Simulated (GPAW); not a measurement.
# Ballistic transport through a Ru chain with one Na atom in line, from relaxation to T(E)

Aim: the conductance of a Ru chain with one Na atom in line after relaxation, and whether geometry, basis or functional moves it most.

Program: GPAW 26.7.0. Level of theory: GPAW LCAO, PAW setups; relaxation of the junction within the symmetry of its start, lead ends held, in the first sound run; inputs show where later runs differ. Results are calculated unless marked as measured.

## 1. Starting point

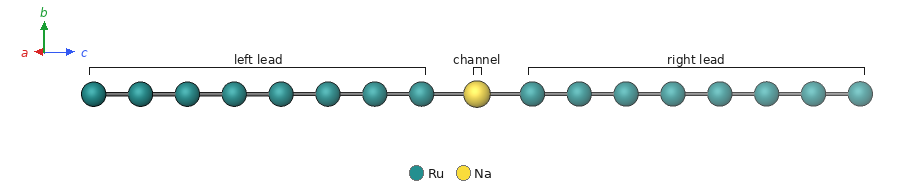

The starting structure, seen from the side, with the c axis across the page (ruthenium teal, sodium yellow).

The cell holds 17 atoms: 16 Ru and 1 Na. Cell: a = 9.000 Å, b = 9.000 Å, c = 39.071 Å, α = 90.0°, β = 90.0°, γ = 90.0°. Regions: left lead, 8 atoms (8 Ru); channel, 1 atom (1 Na); right lead, 8 atoms (8 Ru). Vacuum lies along a and b. The structure is stacked along c, and the current runs across the ab planes.

## 2. Relaxation

Transmission follows bond lengths closely, so the atoms between the held lead ends are relaxed first, within whatever symmetry the start has.

run.py

```python
import json
from ase import Atoms
from ase.constraints import FixAtoms
from ase.optimize import BFGS
from gpaw import GPAW, FermiDirac

device = Atoms(
    ['Ru', 'Ru', 'Ru', 'Ru', 'Ru', 'Ru', 'Ru', 'Ru', 'Na', 'Ru', 'Ru', 'Ru', 'Ru', 'Ru', 'Ru', 'Ru', 'Ru'],
    positions=[
        [4.50000, 4.50000, 1.12500],
        [4.50000, 4.50000, 3.37500],
        [4.50000, 4.50000, 5.62500],
        [4.50000, 4.50000, 7.87500],
        [4.50000, 4.50000, 10.12500],
        [4.50000, 4.50000, 12.37500],
        [4.50000, 4.50000, 14.62500],
        [4.50000, 4.50000, 16.87500],
        [4.50000, 4.50000, 19.53570],
        [4.50000, 4.50000, 22.19640],
        [4.50000, 4.50000, 24.44640],
        [4.50000, 4.50000, 26.69640],
        [4.50000, 4.50000, 28.94640],
        [4.50000, 4.50000, 31.19640],
        [4.50000, 4.50000, 33.44640],
        [4.50000, 4.50000, 35.69640],
        [4.50000, 4.50000, 37.94640]],
    cell=[[9.0, 0.0, 0.0], [0.0, 9.0, 0.0], [0.0, 0.0, 39.0714]],
    pbc=True)

device.set_constraint(FixAtoms([0, 1, 2, 3, 4, 5, 6, 10, 11, 12, 13, 14, 15, 16]))
device.calc = GPAW(mode='lcao', basis='dzp', xc='PBE', h=0.18,
                   kpts={'size': (1, 1, 2), 'gamma': True},
                   symmetry={'tolerance': 1e-3, 'extra_ids': [1, 1, 1, 1, 1, 1, 1, 0, 0, 0, 1, 1, 1, 1, 1, 1, 1]},
                   occupations=FermiDirac(0.1), maxiter=250,
                   mixer=dict(beta=0.1, nmaxold=8, weight=100.0),
                   convergence=dict(density=0.0001), txt='relax.txt')
path = []
opt = BFGS(device, maxstep=0.15)
opt.attach(lambda: path.append((device.get_potential_energy(), device.positions.tolist(), device.get_forces().tolist())))
relaxed = bool(opt.run(fmax=0.05, steps=50))
json.dump(dict(relaxed=relaxed, path=path, positions=device.positions.tolist(), moments=device.get_magnetic_moments().tolist(),
               forces=device.get_forces(apply_constraint=False).tolist()), open('result.json', 'w'))
```

Started as:

```bash
$ OMP_NUM_THREADS=1 OPENBLAS_NUM_THREADS=1 python run.py
```

Log:

```text
Step          Energy          fmax
BFGS:    0      -73.398282        2.556186
BFGS:    1      -73.563787        1.949745
BFGS:    2      -73.717909        0.889787
BFGS:    3      -73.742629        0.166938
BFGS:    4      -73.743718        0.014754
```

Wall time 15 min (1 thread of Arm Neoverse V2, shared host); peak memory 2 GiB.

Relaxation path:

| step | energy less that of the first step (eV) | largest force (eV/Å) |
| --- | --- | --- |
| 1 | 0.0000 | 2.5562 |
| 2 | -0.1776 | 1.9497 |
| 3 | -0.3677 | 0.8898 |
| 4 | -0.3819 | 0.1669 |
| 5 | -0.3847 | 0.0148 |

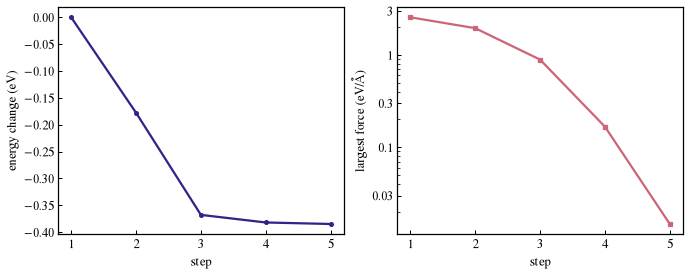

Energy and largest force along the relaxation.

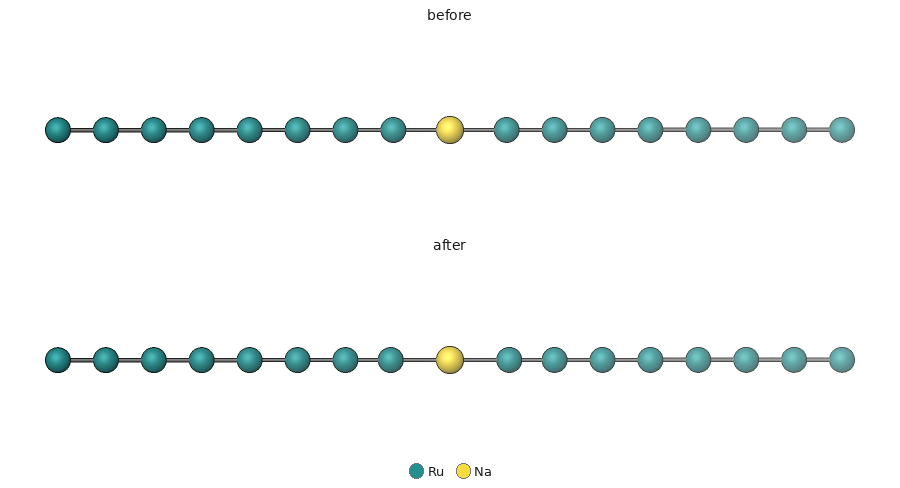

Before and after, at one scale.

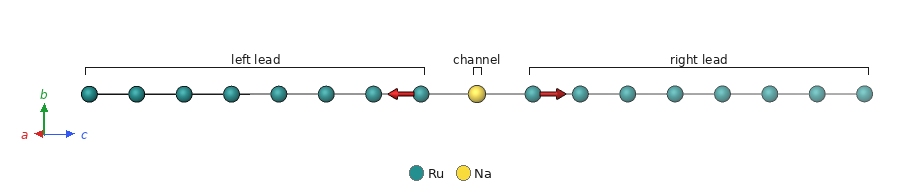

Displacements in the relaxation, exaggerated; the longest in the cell stands for 0.12 Å.

The atoms that moved most (Å):

| atom | dx | dy | dz | length |
| --- | --- | --- | --- | --- |
| Ru10 | 0.000 | 0.000 | 0.123 | 0.123 |
| Ru8 | 0.000 | 0.000 | -0.123 | 0.123 |

The relaxed structure:

```cif
data_structure
_symmetry_space_group_name_H-M 'P 1'
_symmetry_Int_Tables_number 1
_cell_length_a 9.0000
_cell_length_b 9.0000
_cell_length_c 39.0714
_cell_angle_alpha 90.000
_cell_angle_beta 90.000
_cell_angle_gamma 90.000
_cell_volume 3164.78
loop_
_atom_site_label
_atom_site_type_symbol
_atom_site_fract_x
_atom_site_fract_y
_atom_site_fract_z
_atom_site_occupancy
Ru1 Ru 0.50000 0.50000 0.02879 1
Ru2 Ru 0.50000 0.50000 0.08638 1
Ru3 Ru 0.50000 0.50000 0.14397 1
Ru4 Ru 0.50000 0.50000 0.20155 1
Ru5 Ru 0.50000 0.50000 0.25914 1
Ru6 Ru 0.50000 0.50000 0.31673 1
Ru7 Ru 0.50000 0.50000 0.37431 1
Ru8 Ru 0.50000 0.50000 0.42875 1
Na9 Na 0.50000 0.50000 0.50000 1
Ru10 Ru 0.50000 0.50000 0.57125 1
Ru11 Ru 0.50000 0.50000 0.62569 1
Ru12 Ru 0.50000 0.50000 0.68327 1
Ru13 Ru 0.50000 0.50000 0.74086 1
Ru14 Ru 0.50000 0.50000 0.79845 1
Ru15 Ru 0.50000 0.50000 0.85603 1
Ru16 Ru 0.50000 0.50000 0.91362 1
Ru17 Ru 0.50000 0.50000 0.97121 1
```

The relaxation lowered the energy of the cell by 0.385 eV (energies extrapolated to zero smearing; the optimiser's log prints free energies). The largest force left on a free atom is 0.015 eV/Å.

## 3. Double-zeta polarised basis

Localised orbitals split the wire into layers that couple to their neighbours alone, which is what the Green's function method needs; double zeta with polarisation is the usual level for numbers.

This step: GPAW LCAO, PAW setups; Landauer transmission from Green's functions with principal layers (ASE), zero bias (GPAW 26.7.0).

run.py

```python
import json
import numpy as np
from ase import Atoms
from ase.transport.calculators import TransportCalculator
from gpaw import GPAW, FermiDirac
from gpaw.lcao.tools import get_lcao_hamiltonian
from scipy.linalg import eigh

# The junction with lead layers at both ends, along the third cell vector
device = Atoms(
    ['Ru', 'Ru', 'Ru', 'Ru', 'Ru', 'Ru', 'Ru', 'Ru', 'Na', 'Ru', 'Ru', 'Ru', 'Ru', 'Ru', 'Ru', 'Ru', 'Ru'],
    positions=[
        [4.50000, 4.50000, 1.12500],
        [4.50000, 4.50000, 3.37500],
        [4.50000, 4.50000, 5.62500],
        [4.50000, 4.50000, 7.87500],
        [4.50000, 4.50000, 10.12500],
        [4.50000, 4.50000, 12.37500],
        [4.50000, 4.50000, 14.62500],
        [4.50000, 4.50000, 16.75206],
        [4.50000, 4.50000, 19.53570],
        [4.50000, 4.50000, 22.31934],
        [4.50000, 4.50000, 24.44640],
        [4.50000, 4.50000, 26.69640],
        [4.50000, 4.50000, 28.94640],
        [4.50000, 4.50000, 31.19640],
        [4.50000, 4.50000, 33.44640],
        [4.50000, 4.50000, 35.69640],
        [4.50000, 4.50000, 37.94640]],
    cell=[[9.0, 0.0, 0.0], [0.0, 9.0, 0.0], [0.0, 0.0, 39.0714]],
    pbc=True)

# One principal layer of the lead: the first 5 atoms of the device
lead = Atoms(
    ['Ru', 'Ru', 'Ru', 'Ru', 'Ru'],
    positions=[
        [4.50000, 4.50000, 1.12500],
        [4.50000, 4.50000, 3.37500],
        [4.50000, 4.50000, 5.62500],
        [4.50000, 4.50000, 7.87500],
        [4.50000, 4.50000, 10.12500]],
    cell=[[9.0, 0.0, 0.0], [0.0, 9.0, 0.0], [0.0, 0.0, 11.25]],
    pbc=True)

settings = dict(mode='lcao', basis='dzp', xc='PBE', h=0.2,
                occupations=FermiDirac(0.1), maxiter=250,
                mixer=dict(beta=0.1, nmaxold=8, weight=100.0),
                convergence=dict(density=0.0001))
energies = np.arange(-2, 2 + 1e-9, 0.025)
eta = 0.0001
n1, n2 = 1, 1
# k and -k transmit alike, so half of the mesh across the current serves
mesh = [(i, j) for i in range(n1) for j in range(n2) if (i, j) <= (-i % n1, -j % n2)]
weights = np.array([1 if (i, j) == (-i % n1, -j % n2) else 2 for i, j in mesh]) / (n1 * n2)

# [... helper functions left out ...]
fermi_lead = ground_state(lead, (1, 1, 10), 'lead.txt')
fermi_device = ground_state(device, (1, 1, 2), 'device.txt')
# [... loop over the mesh left out, but for ...]
        # Shift the lead onto the potential of the device's first layer
        shift = ((H[:, 0, 0] - H0[:, 0, 0]) / S0[0, 0]).real.mean()
# [...]
kT = 8.617333e-5 * 300
bias = [0.1, 0.2, 0.5, 1.0, 1.5, 2.0]
# [... integrals and printing left out ...]
```

Log:

```text
basis functions: device 481, principal layer 145
Fermi level: lead -3.4328 eV, device -3.3032 eV; lead shifted by -0.0130 eV
largest coupling past the next layer 2.00e-05 eV, largest misfit of the first layer 0.081 eV
  E-E_F (eV)   T (one spin)  [channel counts left out]
    -2.000    5.0610e-03
    -1.975    5.1782e-03
    -1.950    5.2976e-03
    -1.925    5.4196e-03
    -1.900    5.5440e-03
    -1.875    5.6712e-03
    -1.850    5.8011e-03
    -1.825    5.9341e-03
    -1.800    6.0702e-03
    -1.775    6.2096e-03
    -1.750    6.3527e-03
    -1.725    6.4996e-03
    -1.700    6.6507e-03
    -1.675    6.8064e-03
    -1.650    6.9671e-03
    -1.625    7.1332e-03
[...]
1.825    9.2246e-01
     1.850    9.2408e-01
     1.875    9.2471e-01
     1.900    9.2419e-01
     1.925    9.2237e-01
     1.950    9.1906e-01
     1.975    9.1404e-01
     2.000    9.0709e-01
conductance at 300 K: 0.66691 G0 a cell; thermopower -2.193 uV/K
current from the zero-bias T(E) at 0.1 V: 5.1641 uA
current from the zero-bias T(E) at 0.2 V: 10.31 uA
current from the zero-bias T(E) at 0.5 V: 25.469 uA
current from the zero-bias T(E) at 1.0 V: 49.223 uA
current from the zero-bias T(E) at 1.5 V: 71.572 uA
current from the zero-bias T(E) at 2.0 V: 93.965 uA
```

It took 4.3 min on 1 thread; peak memory 1.5 GiB.

Numbers from this step:

```yaml
conductance: 0.6669 G₀
largest_coupling_past_the_next_principal_layer: 2.00e-5 eV
largest_misfit_of_the_first_principal_layer: 0.08090 eV
shift_that_aligns_the_lead: -0.01295 eV
basis_functions_of_the_junction: 481
basis_functions_of_a_principal_layer: 145
transmission_at_the_fermi_level_one_spin: 0.6680
```

One spin. Transmission, zone mean against energy, zero at the Fermi level:

| energy (eV) | transmission, zone mean |
| --- | --- |
| -2.0000 | 0.00506 |
| -1.7500 | 0.00635 |
| -1.5000 | 0.00807 |
| -1.2500 | 0.680 |
| -1.0000 | 0.382 |
| -0.7500 | 0.395 |
| -0.5000 | 0.450 |
| -0.2500 | 0.581 |
| 0.0000 | 0.668 |
| 0.2500 | 0.699 |
| 0.5000 | 0.726 |
| 0.7500 | 0.751 |
| 1.0000 | 0.780 |
| 1.2500 | 0.816 |
| 1.5000 | 0.854 |
| 1.7500 | 0.913 |
| 2.0000 | 0.907 |

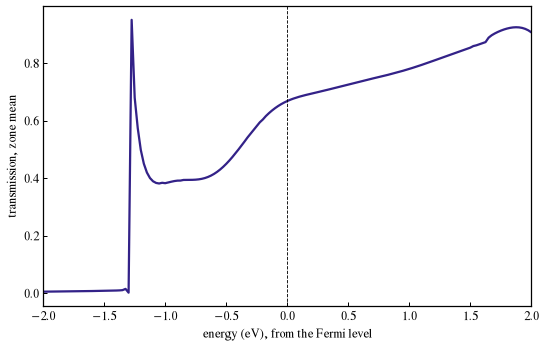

Transmission, zone mean against energy.

Not self-consistent under bias; the bias window is split evenly. Table of current through one cell, from the zero-bias transmission by bias:

| bias (V) | current through one cell, from the zero-bias transmission (μA) |
| --- | --- |
| 0.100 | 5.16 |
| 0.200 | 10.3 |
| 0.500 | 25.5 |
| 1.000 | 49.2 |
| 1.500 | 71.6 |
| 2.000 | 94.0 |

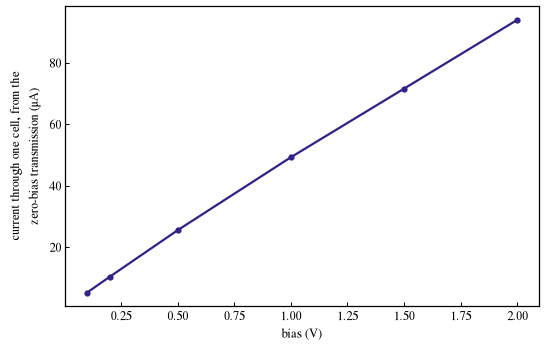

Current through one cell, from the zero-bias transmission, plotted against bias.

Table of transmission of the three most open eigenchannels by energy, zero at the Fermi level:

| energy (eV) | channel 1 | channel 2 | channel 3 |
| --- | --- | --- | --- |
| -2.000 | 0.00472 | 1.7e-4 | 1.7e-4 |
| -1.800 | 0.00563 | 2.2e-4 | 2.2e-4 |
| -1.600 | 0.00674 | 2.8e-4 | 2.8e-4 |
| -1.400 | 0.00834 | 3.8e-4 | 3.8e-4 |
| -1.200 | 0.497 | 5.2e-4 | 5.2e-4 |
| -1.000 | 0.381 | 7.5e-4 | 7.5e-4 |
| -0.800 | 0.392 | 0.00112 | 0.00112 |
| -0.600 | 0.411 | 0.00172 | 0.00172 |
| -0.400 | 0.494 | 0.00264 | 0.00264 |
| -0.200 | 0.596 | 0.00388 | 0.00388 |
| 0.000 | 0.657 | 0.00535 | 0.00535 |
| 0.200 | 0.680 | 0.00697 | 0.00697 |
| 0.400 | 0.697 | 0.00892 | 0.00892 |
| 0.600 | 0.713 | 0.0117 | 0.0117 |
| 0.800 | 0.724 | 0.0160 | 0.0160 |
| 1.000 | 0.734 | 0.0227 | 0.0227 |
| 1.200 | 0.744 | 0.0320 | 0.0320 |
| 1.400 | 0.753 | 0.0431 | 0.0431 |
| 1.600 | 0.760 | 0.0544 | 0.0544 |
| 1.800 | 0.798 | 0.0611 | 0.0611 |
| 2.000 | 0.818 | 0.0446 | 0.0446 |

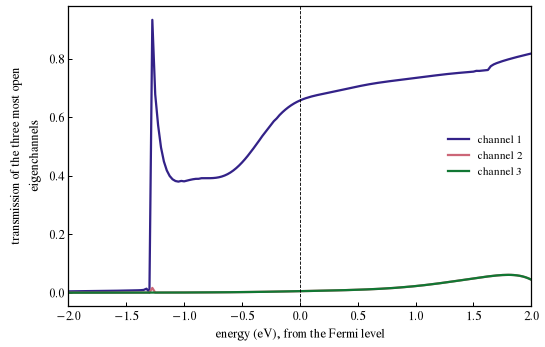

Transmission of the three most open eigenchannels, plotted against energy.

Couplings past the next layer reach 2.0e-5 eV, small enough to drop; the matrix elements of the cell's first layer differ from the bulk lead's by up to 0.081 eV. That layer keeps its own values in the calculation, and only beyond it is the lead taken as perfect. The Fermi levels of lead and junction count from different zeros of potential, one for each periodic cell; with both set to zero, the small remaining shift is what aligns them. By hand: G = 0.6669 × 77.48 μS = 51.7 μS, a resistance of 19.4 kΩ; at 0.1 V a linear junction would pass 5.17 μA, and the integral over the bias window gives 5.16 μA.

## 4. Single-zeta polarised basis

The second zeta is dropped, the polarisation orbitals stay.

Edit run.py of step 3 so:

```diff
@@ -44,3 +44,3 @@
 
-settings = dict(mode='lcao', basis='dzp', xc='PBE', h=0.2,
+settings = dict(mode='lcao', basis='szp(dzp)', xc='PBE', h=0.2,
                 occupations=FermiDirac(0.1), maxiter=250,
```

Log:

```text
basis functions: device 266, principal layer 80
Fermi level: lead -3.4678 eV, device -3.3409 eV; lead shifted by -0.0152 eV
largest coupling past the next layer 2.01e-05 eV, largest misfit of the first layer 0.085 eV
  E-E_F (eV)   T (one spin)  [channel counts left out]
    -2.000    4.0221e-03
    -1.975    4.1090e-03
    -1.950    4.1979e-03
    -1.925    4.2891e-03
    -1.900    4.3826e-03
    -1.875    4.4788e-03
    -1.850    4.5776e-03
    -1.825    4.6796e-03
    -1.800    4.7848e-03
    -1.775    4.8936e-03
    -1.750    5.0065e-03
    -1.725    5.1238e-03
    -1.700    5.2461e-03
    -1.675    5.3740e-03
    -1.650    5.5083e-03
    -1.625    5.6499e-03
[...]
1.825    8.7885e-01
     1.850    8.7873e-01
     1.875    8.7760e-01
     1.900    8.7535e-01
     1.925    8.7178e-01
     1.950    8.6673e-01
     1.975    8.6000e-01
     2.000    8.5135e-01
conductance at 300 K: 0.65393 G0 a cell; thermopower -2.883 uV/K
current from the zero-bias T(E) at 0.1 V: 5.0627 uA
current from the zero-bias T(E) at 0.2 V: 10.102 uA
current from the zero-bias T(E) at 0.5 V: 24.891 uA
current from the zero-bias T(E) at 1.0 V: 48.105 uA
current from the zero-bias T(E) at 1.5 V: 70.461 uA
current from the zero-bias T(E) at 2.0 V: 93.044 uA
```

It took 2.4 min on 1 thread; peak memory 1.4 GiB.

This step gave:

```
conductance                                    : 0.6539 G₀
largest coupling past the next principal layer : 2.01e-5 eV
largest misfit of the first principal layer    : 0.08533 eV
shift that aligns the lead                     : -0.01517 eV
basis functions of the junction                : 266
basis functions of a principal layer           : 80
transmission at the Fermi level (one spin)     : 0.6554
```

One spin. The transmission, zone mean by energy, zero at the Fermi level:

| energy (eV) | transmission, zone mean |
| --- | --- |
| -2.0000 | 0.00402 |
| -1.7500 | 0.00501 |
| -1.5000 | 0.00651 |
| -1.2500 | 0.0151 |
| -1.1750 | 0.971 |
| -1.0000 | 0.393 |
| -0.7500 | 0.403 |
| -0.5000 | 0.441 |
| -0.2500 | 0.553 |
| 0.0000 | 0.655 |
| 0.2500 | 0.692 |
| 0.5000 | 0.721 |
| 0.7500 | 0.752 |
| 1.0000 | 0.783 |
| 1.2500 | 0.811 |
| 1.5000 | 0.831 |
| 1.7500 | 0.874 |
| 2.0000 | 0.851 |

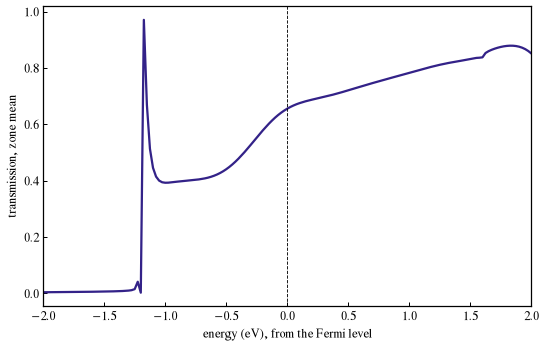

Transmission, zone mean against energy.

Not self-consistent under bias; the bias window is split evenly. Table of current through one cell, from the zero-bias transmission by bias:

| bias (V) | current through one cell, from the zero-bias transmission (μA) |
| --- | --- |
| 0.100 | 5.06 |
| 0.200 | 10.1 |
| 0.500 | 24.9 |
| 1.000 | 48.1 |
| 1.500 | 70.5 |
| 2.000 | 93.0 |

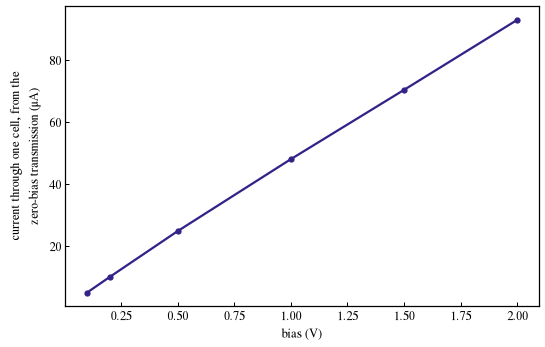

Current through one cell, from the zero-bias transmission against bias.

Table of transmission of the three most open eigenchannels by energy, zero at the Fermi level:

| energy (eV) | channel 1 | channel 2 = channel 3 |
| --- | --- | --- |
| -2.000 | 0.00375 | 1.4e-4 |
| -1.500 | 0.00594 | 2.9e-4 |
| -1.000 | 0.391 | 7.2e-4 |
| -0.500 | 0.436 | 0.00215 |
| 0.000 | 0.644 | 0.00550 |
| 0.500 | 0.700 | 0.0100 |
| 1.000 | 0.740 | 0.0207 |
| 1.500 | 0.752 | 0.0394 |
| 2.000 | 0.819 | 0.0161 |

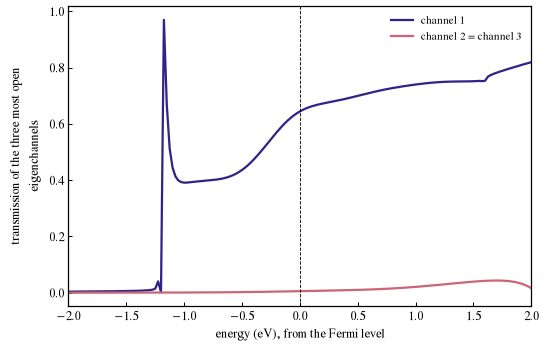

Transmission of the three most open eigenchannels, plotted against energy.

The conductance, 0.654 G₀, lies 1.9 % below that of the dzp run.

(Continued in part 2 of 2.)

[Logs are printed without paths, hosts, clocks, repeated set-up lines and the standing remarks that a program may print on its own settings, such as how far it seeks lower states.]

[Hosts, paths, dates, database ids (printed as entryN), source tags and the programs' standing remarks are cut or masked in the printed files.]
